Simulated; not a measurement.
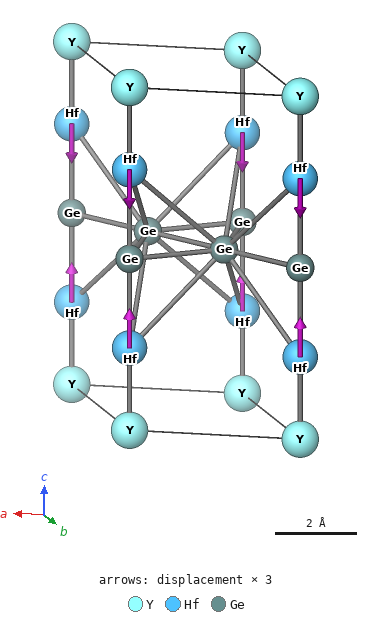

This is a relaxation of a crystal of YHf₂Ge₃ (a generated structure, set up in P6/mmm) (coarse preliminary run). The starting structure is drawn; purple arrows show the displacements (the part carried along by the change of the cell is left out), magnified 3 times.

The picture is a ball-and-stick view of the cell of the calculation, seen from a free direction.

Method: DFT PBE, scalar-relativistic, plane waves, PAW. Settings: plane-wave cutoff 420 eV; k-point mesh 6 × 6 × 2; occupations gaussian; smearing width 0.1 eV; no spin polarisation; cell and atoms relaxed; force threshold 0.04 eV/Å; at most 70 steps.

### Atoms of which element are displaced furthest, and by how much?

Hafnium: up to 0.35 Å, against 0.00 Å for germanium.

### What happened in the run?

After 9 accepted moves (11 points after the start) the energy has fallen by 874 meV per atom. The largest force component goes from 4.4 to 0.0045 eV/Å. Pressure: 27.39 GPa at the start and −0.01 GPa at the end. The SCF was repeated twice at an unchanged geometry on a basis and grid sized afresh for the cell, which shifted the energy by 23.1 meV per atom at most. The largest moves relative to the cell, 0.35 Å, are those of Hf atoms. Ge and Y stay in place. The volume changes by +36.4 %, with a = b 4.307 → 4.489 Å (+4.2 %), c 8.858 → 11.123 Å (+25.6 %). Some distances before and after: Hf–Y 2.126 → 3.016 Å, Ge–Hf 3.389 → 3.633 Å, Ge–Hf 2.303 → 2.546 Å, Ge–Ge 2.487 → 2.592 Å. The space group stays P6/mmm (No. 191). Cost: 71 s on 1 thread of Intel(R) Xeon(R) 6975P-C (Granite Rapids), with other jobs on the host, peak memory 0.62 GiB.
